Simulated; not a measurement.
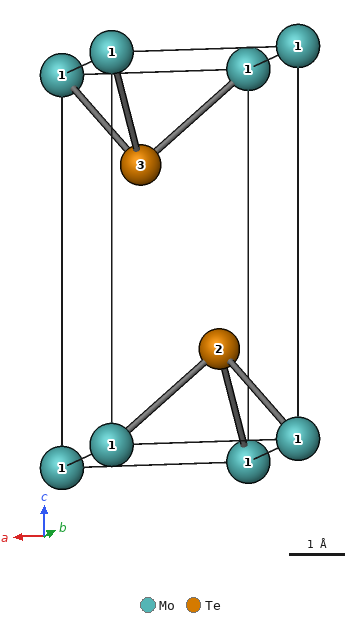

The structure as given in the input (ball-and-stick view of the cell of the calculation, seen at an oblique angle; atoms are numbered from 1 in the order of the input). An atom can appear more than once, as a periodic image. Near neighbours in the periodic cell (some may lie outside the picture): Mo has 6 Te at 2.73 Å; Te has 3 Mo at 2.73 Å.

## Run report: MoTe2, single-point calculation

The run: single-point calculation of MoTe2 (P-3m1, 3 atoms in the cell). Method and program: DFT, b3pw, plane waves, PAW.

The structure was built on a prototype by a generator. The geometry comes from this level: r2scan-rvv10.

Input file
```yaml
crystal:
  lattice:
    - [3.5194545161, 0.0, 0.0]
    - [-1.759727258, 3.0479370184, 0.0]
    - [0.0, 0.0, 7.2144528824]
  atoms:
    - { symbol: Mo, position: [0.0, 0.0, 0.0] }
    - { symbol: Te, position: [0.3333333333, 0.6666666667, 0.253415608] }
    - { symbol: Te, position: [0.6666666667, 0.3333333333, 0.746584392] }
kpoints:
  mp_grid: { grid: [6, 6, 4] }
hamiltonian:
  xc: b3pw
scf:
  occupations: { method: fermi_dirac, width: 0.02 }
  n_extra_bands: 4
output:
  forces: true
  stress: true
  eigenvalues: true
```

Run as:
```bash
dft run input.yaml --threads 4 --pin off --max-ram 3686MiB --backend cpu --events-out ev --progress --plain --runs-dir out
```

Output
```
Error: YAML parse error: error: line 13 column 7: hamiltonian.xc: unknown variant `b3pw`, expected one of `lda`, `lda-pw`, `pw92`, `pbe`, `pbesol`, `rpbe`, `revpbe`, `blyp`, `pbe0`, `revpbe0`, `b3lyp`, `b3lyp5`, `hse06`, `wpbeh`, `hiss`, `lc_wpbe`, `cam_b3lyp`, `hf`, `r2scan`, `r2scanh`, `r2scan0`, `r2scan50`
  --> <input>:13:7
   |
11 |   mp_grid: { grid: [6, 6, 4] }
12 | hamiltonian:
13 |   xc: b3pw
   |       ^ hamiltonian.xc: unknown variant `b3pw`, expected one of `lda`, `lda-pw`, `pw92`, `pbe`, `pbesol`, `rpbe`, `revpbe`, `blyp`, `pbe0`, `revpbe0`, `b3lyp`, `b3lyp5`, `hse06`, `wpbeh`, `hiss`, `lc_wpbe`, `cam_b3lyp`, `hf`, `r2scan`, `r2scanh`, `r2scan0`, `r2scan50`
14 | scf:
15 |   occupations: { method: fermi_dirac, width: 0.02 }
   |
```

Outcome

- outcome: refused by the program
- space group (tolerance 0.01 Å): P-3m1 (164)
- hardware: 4 threads of Arm Neoverse V1, 112 GiB of memory available, shared host

Diagnosis

Some settings of this run were drawn to be unusual or wrong. The program refused the input: “YAML parse error: error: line 13 column 7: hamiltonian.xc: unknown variant `b3pw`, expected one of `lda`, `lda-pw`, `pw92`, `pbe`, `pbesol`, `rpbe`, `revpbe`, `blyp`, `pbe0`, `revpbe0`, `b3lyp`, `b3lyp5`, `hse06`, `wpbeh`, `hiss`, `lc_wpbe`, `cam_b3lyp`, `hf`, `r2scan`, `r2scanh`, `r2scan0`, `r2scan50` --> …”

Timing: the run behind this (3 atoms in its input) lasted 0.02 s of wall time on 4 threads of Arm Neoverse V1. The machine was shared with other jobs. The program was a development build.
